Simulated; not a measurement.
**Mo: single-point calculation**

- system: Mo (Fd-3m, 2 atoms in the cell)
- method: DFT, PBE, all-electron datasets made for the crystal

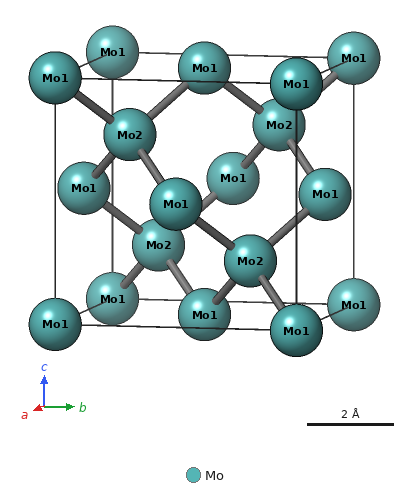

Fig. 1: The structure (ball-and-stick view of the cell 4 times as large as that of the calculation, set on its symmetry axes, seen slightly off an axis; atoms are numbered from 1 in the order of the input). An atom can appear more than once, as a periodic image. Near neighbours in the periodic cell (some may lie outside the picture): Mo has 4 Mo at 2.50 Å.

Input file:
```yaml
crystal:
  lattice:
    - [0.0, 2.8907199721, 2.8907199721]
    - [2.8907199721, 0.0, 2.8907199721]
    - [2.8907199721, 2.8907199721, 0.0]
  atoms:
    - { symbol: Mo, position: [0.0, 0.0, 0.0], spin: 2.0 }
    - { symbol: Mo, position: [0.25, 0.25, 0.25] }
kpoints:
  mp_grid: { grid: [11, 11, 11] }
scf:
  occupations: { method: fermi_dirac, width: 0.05 }
  max_iter: 75
hamiltonian:
  xc: pbe
  pseudopotentials: { kind: all_electron, datasets: crystal }
output:
  forces: true
  stress: true
  eigenvalues: true
  efg: { contact_densities: true }
```

Run as:
```bash
dft run input.yaml --threads 1 --pin off --max-ram 2048MiB --backend cpu --events-out ev --progress --plain --runs-dir out
```

The program's output:
```
Error: inconsistent input (magnetization.spin_polarized): false but per-atom `spin:`, `per_species`, `initial_magnetization`, `magnetic_field`, or `spin_locking` is set
```

What the run reported:

- outcome: refused by the program
- space group (tolerance 0.01 Å): Fd-3m (227)
- hardware: 1 thread of Arm Neoverse V2, 24 GiB of memory available, shared host

What went wrong:

A setting was made wrong on purpose: a moment without spin polarisation (`magnetization` and `crystal.atoms[0].spin`). The program refused the input: “inconsistent input (magnetization.spin_polarized): false but per-atom `spin:`, `per_species`, `initial_magnetization`, `magnetic_field`, or `spin_locking` is set”

The run behind this (2 atoms in its input) lasted 0.02 s of wall time on one thread of Arm Neoverse V2. The machine was shared with other jobs. The program was a development build.
